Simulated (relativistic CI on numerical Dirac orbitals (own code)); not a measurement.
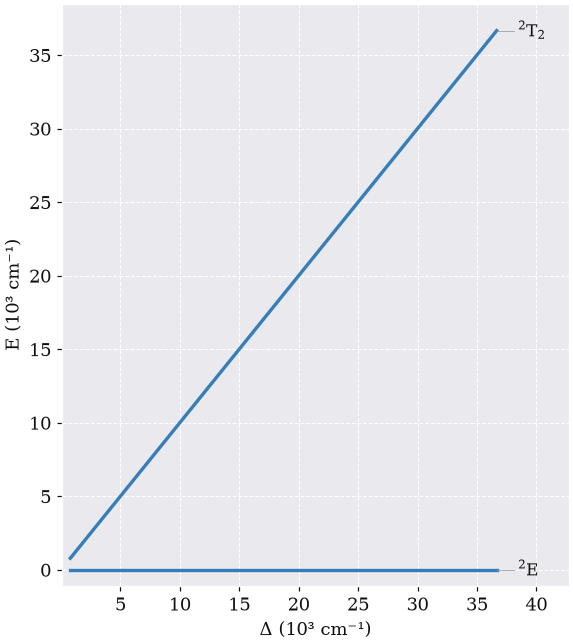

Term energies above the ground term against the cubic field splitting, with B = 780 cm⁻¹, C = 3,970 cm⁻¹. Parametric ligand-field model of a d shell (Racah B and C, crystal field, no spin-orbit coupling), computed by exact diagonalisation. Parity subscripts are left off.

**For which dⁿ configuration and site is this Tanabe–Sugano diagram drawn?**

d⁹ in an octahedral field (d¹ in a tetrahedral field gives the same diagram). The ground term is ²E over the whole range. At Δ = 14,820 cm⁻¹ the lowest spin-allowed transitions from ²E go to ²T₂ at 14,800 cm⁻¹ (675 nm).
